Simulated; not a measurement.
Frequency calculation of MgO

System: MgO (magnesium oxide), SMILES [O]=[Mg].
Method: PBE/def2-SVP, RKS.

The geometry was optimised with PBE/def2-SVP. Figures and captions count atoms from 1; the log counts them from 0 in places.

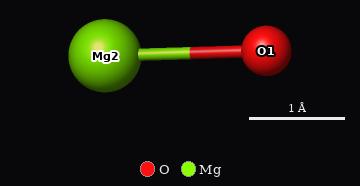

**Figure 1.** The structure as given in the input (ball-and-stick view, seen at a tilt; atoms are numbered from 1 in the order of the input). Sticks mark near contacts. Bond lengths as drawn: Mg–O 1.76 Å.

The input
```yaml
crystal:
  periodic: [false, false, false]
  atoms:
    - symbol: O
      position_ang: [0.000000, -0.000000, -0.060665]
    - symbol: Mg
      position_ang: [-0.000000, 0.000000, 1.702635]
basis:
  gaussian:
    orbitals: def2-SVP
hamiltonian:
  xc: {name: PBE}
phonons:
  temperatures:
    t_min: 298.15
    t_max: 298.15
    t_step: 1
```

Launch command:
```bash
dft run input.yaml --threads 1 --pin off --max-ram 3480MiB --events-out events.jsonl --progress --plain --runs-dir runs
```

What the program printed
```
Functional definition: PBE
  name "PBE"
  parameter kappa = 0.804
  parameter beta = 0.06672455060314922
  exchange = pbe_x(kappa = kappa, mu = beta*pi^2/3)
  correlation = pbe_c(beta = beta)
322 factors; their error is unknown
mean field evaluation 1: about -7463.0355 eV, gradient 8.2e1 eV
mean field evaluation 2: about -7224.6814 eV, gradient 1.9e2 eV
mean field evaluation 4: about -7421.3620 eV, gradient 1.4e2 eV
mean field evaluation 8: about -7476.7195 eV, gradient 2.5e1 eV
mean field evaluation 16: about -7480.1836 eV, gradient 1.3e-5 eV
mean field evaluation 32: about -7472.1638 eV, gradient 6.4e0 eV
mean field -7480.18356480 eV, -274.8916757560 hartree, gradient 1.3e-5 eV, S^2 0.000000; 3 other end points of the search recorded, 0 dependent functions left out
the calculation of the forces begins
reference -7480.18359555 eV, -274.8916768861 hartree; 10, 10 occupied and 22, 22 virtual orbitals, 322 factors
these checks for a lower state are left out or cut short: stability, starts, cluster_reference, orbital_swaps, neighbouring_geometries, increment
322 factors; their error is unknown
mean field -7480.18356480 eV, -274.8916757560 hartree, gradient 1.9e-7 eV, S^2 0.000000; 0 other end points of the search recorded, 0 dependent functions left out
the calculation of the forces begins
reference -7480.18359555 eV, -274.8916768861 hartree; 10, 10 occupied and 22, 22 virtual orbitals, 322 factors
these checks for a lower state are left out or cut short: stability, starts, cluster_reference, orbital_swaps, neighbouring_geometries, increment
322 factors; their error is unknown
mean field -7480.18356480 eV, -274.8916757560 hartree, gradient 1.9e-7 eV, S^2 0.000000; 0 other end points of the search recorded, 0 dependent functions left out
the calculation of the forces begins
reference -7480.18359555 eV, -274.8916768861 hartree; 10, 10 occupied and 22, 22 virtual orbitals, 322 factors
these checks for a lower state are left out or cut short: stability, starts, cluster_reference, orbital_swaps, neighbouring_geometries, increment
322 factors; their error is unknown
mean field -7480.18356480 eV, -274.8916757560 hartree, gradient 1.9e-7 eV, S^2 0.000000; 0 other end points of the search recorded, 0 dependent functions left out
the calculation of the forces begins
reference -7480.18359555 eV, -274.8916768861 hartree; 10, 10 occupied and 22, 22 virtual orbitals, 322 factors
these checks for a lower state are left out or cut short: stability, starts, cluster_reference, orbital_swaps, neighbouring_geometries, increment
322 factors; their error is unknown
mean field -7480.18356480 eV, -274.8916757560 hartree, gradient 1.9e-7 eV, S^2 0.000000; 0 other end points of the search recorded, 0 dependent functions left out
the calculation of the forces begins
reference -7480.18359555 eV, -274.8916768861 hartree; 10, 10 occupied and 22, 22 virtual orbitals, 322 factors
these checks for a lower state are left out or cut short: stability, starts, cluster_reference, orbital_swaps, neighbouring_geometries, increment
322 factors; their error is unknown
mean field evaluation 64: about -7480.1835 eV, gradient 5.3e-5 eV
mean field -7480.18349382 eV, -274.8916731474 hartree, gradient 2.6e-6 eV, S^2 0.000000; 0 other end points of the search recorded, 0 dependent functions left out
the calculation of the forces begins
reference -7480.18352457 eV, -274.8916742775 hartree; 10, 10 occupied and 22, 22 virtual orbitals, 322 factors
these checks for a lower state are left out or cut short: stability, starts, cluster_reference, orbital_swaps, neighbouring_geometries, increment
322 factors; their error is unknown
mean field -7480.18349561 eV, -274.8916732130 hartree, gradient 8.3e-7 eV, S^2 0.000000; 0 other end points of the search recorded, 0 dependent functions left out
the calculation of the forces begins
reference -7480.18352635 eV, -274.8916743430 hartree; 10, 10 occupied and 22, 22 virtual orbitals, 322 factors
these checks for a lower state are left out or cut short: stability, starts, cluster_reference, orbital_swaps, neighbouring_geometries, increment
322 factors; their error is unknown
mean field -7480.18356480 eV, -274.8916757560 hartree, gradient 1.9e-7 eV, S^2 0.000000; 0 other end points of the search recorded, 0 dependent functions left out
the calculation of the forces begins
reference -7480.18359555 eV, -274.8916768861 hartree; 10, 10 occupied and 22, 22 virtual orbitals, 322 factors
these checks for a lower state are left out or cut short: stability, starts, cluster_reference, orbital_swaps, neighbouring_geometries, increment
322 factors; their error is unknown
mean field -7480.18356480 eV, -274.8916757560 hartree, gradient 1.9e-7 eV, S^2 0.000000; 0 other end points of the search recorded, 0 dependent functions left out
the calculation of the forces begins
reference -7480.18359555 eV, -274.8916768861 hartree; 10, 10 occupied and 22, 22 virtual orbitals, 322 factors
these checks for a lower state are left out or cut short: stability, starts, cluster_reference, orbital_swaps, neighbouring_geometries, increment
322 factors; their error is unknown
mean field evaluation 96: about -7480.1836 eV, gradient 1.9e-7 eV
mean field -7480.18356480 eV, -274.8916757560 hartree, gradient 1.9e-7 eV, S^2 0.000000; 0 other end points of the search recorded, 0 dependent functions left out
the calculation of the forces begins
reference -7480.18359555 eV, -274.8916768861 hartree; 10, 10 occupied and 22, 22 virtual orbitals, 322 factors
these checks for a lower state are left out or cut short: stability, starts, cluster_reference, orbital_swaps, neighbouring_geometries, increment
322 factors; their error is unknown
mean field -7480.18356480 eV, -274.8916757560 hartree, gradient 1.9e-7 eV, S^2 0.000000; 0 other end points of the search recorded, 0 dependent functions left out
the calculation of the forces begins
reference -7480.18359555 eV, -274.8916768861 hartree; 10, 10 occupied and 22, 22 virtual orbitals, 322 factors
these checks for a lower state are left out or cut short: stability, starts, cluster_reference, orbital_swaps, neighbouring_geometries, increment
322 factors; their error is unknown
mean field -7480.18349561 eV, -274.8916732130 hartree, gradient 8.3e-7 eV, S^2 0.000000; 0 other end points of the search recorded, 0 dependent functions left out
the calculation of the forces begins
reference -7480.18352635 eV, -274.8916743430 hartree; 10, 10 occupied and 22, 22 virtual orbitals, 322 factors
these checks for a lower state are left out or cut short: stability, starts, cluster_reference, orbital_swaps, neighbouring_geometries, increment
322 factors; their error is unknown
mean field -7480.18349382 eV, -274.8916731474 hartree, gradient 2.6e-6 eV, S^2 0.000000; 0 other end points of the search recorded, 0 dependent functions left out
the calculation of the forces begins
reference -7480.18352457 eV, -274.8916742775 hartree; 10, 10 occupied and 22, 22 virtual orbitals, 322 factors
Total energy: -7480.18359555 eV, -274.8916768861 hartree
Atom 0 at     0.000000     0.000000    -0.060665 Å, force     0.000000     0.000000    -0.000241 eV/Å
Atom 1 at     0.000000     0.000000     1.702635 Å, force    -0.000000    -0.000000     0.000241 eV/Å
Dipole moment:    -0.000000     0.000000     1.386669 e Å
Vibrations: 795.10 cm⁻¹, zero-point energy 0.049290 eV
```

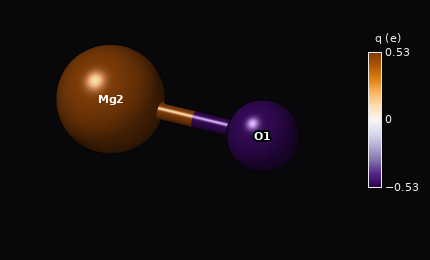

**Figure 2.** Mulliken charges, as the colour of each atom (ball-and-stick view, seen at a tilt; atoms are numbered from 1 in the order of the input). By element: O −0.50 and Mg +0.50 e.

Results in brief

| quantity | value |
| --- | --- |
| outcome | converged |
| total energy | −274.891677 hartree |
| basis functions | 32 |
| largest force | 0.000 eV/Å |
| zero-point energy | 0.001811 hartree |
| dipole moment | 6.66 D |
| wavenumbers, lowest and highest | 795 cm⁻¹ |
| hardware | 1 thread of Arm Neoverse V2, 24 GiB of memory available, shared host |
| wall time | 3.9 s |
| peak memory | 0.081 GiB |
